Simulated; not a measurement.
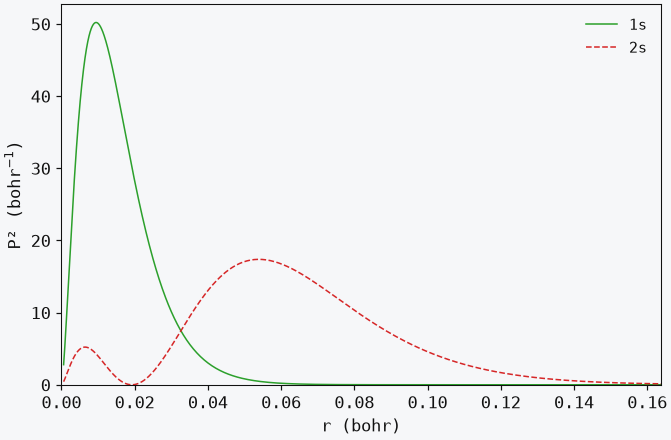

The Po⁸⁰⁺ ion; electrons: [He] 2s2. Computed with the in-house radial solver: scalar-relativistic Kohn-Sham, PBE, spin-polarised, spherical densities, finite nucleus.

The plot shows the radial probability densities P² of 1s and 2s.

**Describe it and give its main numbers.**

1s: outer maximum at 0.00947 bohr, ⟨r⟩ = 0.0155 bohr, 0 nodes, eigenvalue −103.8 keV; 2s: outer maximum at 0.0539 bohr, ⟨r⟩ = 0.0630 bohr, 1 node, eigenvalue −25.91 keV.

Timing: the run behind this took 0.06 s of wall time on one thread (processor not recorded).
